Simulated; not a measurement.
# Electron bands of WGe₂As₄ monolayer in an electric field

WGe₂As₄ monolayer, a = 3.584 Å in the plane. Computed with PBEsol (a plane-wave cutoff of 420 eV and 12 × 12 × 1 k-points). The field stands at right angles to the layer. Each panel has its zero at its own valence-band top.

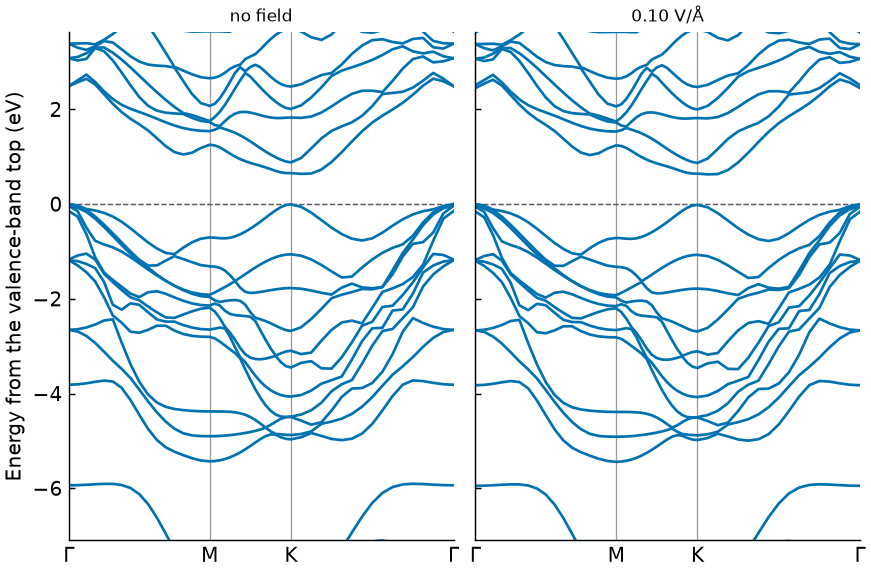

| field | gap on the path (eV) | smallest vertical gap (eV) | valence top | conduction bottom |
| --- | --- | --- | --- | --- |
| no field | 0.64 | 0.66 | Γ | between K and Γ (about 6 % of the way from K) |
| 0.10 V/Å | 0.63 | 0.66 | Γ | between K and Γ (about 6 % of the way from K) |

The gap on this path changes by less than 0.02 eV. Spin–orbit coupling is left out.

Run times and hardware (PBEsol-D3(BJ), Ge2As4W, 7 atoms, k-mesh 12×12×1, cutoff 420 eV), all on 4 threads of Intel Xeon Platinum 8488C (Sapphire Rapids), shared host:

| run | wall time |
| --- | --- |
| SCF, bands and DOS | 41 s |
| SCF and bands (altered settings) | 29 s |
